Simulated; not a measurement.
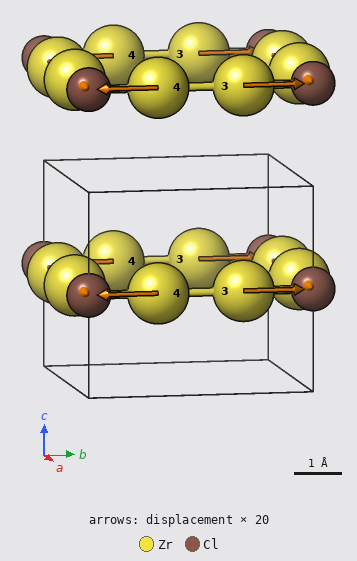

A relaxation of crystalline Zr4Cl (a generated structure, set up in P4/mmm) (coarse preliminary run). The starting structure is drawn; orange arrows show the displacements (the part carried along by the change of the cell is left out), 20 times their true length.

A ball-and-stick model of the cell of the calculation, repeated 1 × 1 × 2 with one cell outlined, seen slightly off an axis.

Theory: DFT PBE, scalar-relativistic, plane waves, PAW. Set-up: plane-wave cutoff 420 eV; k-point mesh 4 × 4 × 4; occupations gaussian; smearing width 0.1 eV; no spin polarisation; cell and atoms relaxed; force threshold 0.04 eV/Å; at most 70 steps.

Describe the change and its energy.

Answer. The largest moves relative to the cell, 0.068 Å, are those of Zr atoms. Cl stays in place. The drawn cell changes as follows: a = b 4.928 → 7.962 Å (+61.6 %), c 4.477 → 2.888 Å (−35.5 %); the volume changes by +68.4 %. Near-neighbour distances that change, for instance: Zr–Zr 3.055 → 4.799 Å, Zr–Zr 4.477 → 2.888 Å, Zr–Zr 1.873 → 3.163 Å, Zr–Zr 2.160 → 3.393 Å. The space group stays P4/mmm (No. 123). After 20 accepted moves (23 points after the start) the energy has fallen by 82.309 eV per cell of the calculation. The largest force component goes from 40 to 0.0079 eV/Å. The pressure goes from 252.96 to 0.04 GPa. The line search rejected the trial step at point 13 of the run. The SCF was repeated twice at an unchanged geometry on a basis and grid sized afresh for the cell, which shifted the energy by 1.533 eV per cell of the calculation at most.

Run time: the PBE cell relaxation behind this (5 atoms in its input) took 1.9 min on one thread of Intel Xeon Platinum 8488C (Sapphire Rapids), with a peak memory of 0.51 GiB. Launch command: `dft run input.yaml --threads 1 --pin off --max-ram 2560MiB --backend cpu --events-out ev --progress --plain --runs-dir out`. The host was shared with other jobs. The program was a development build.
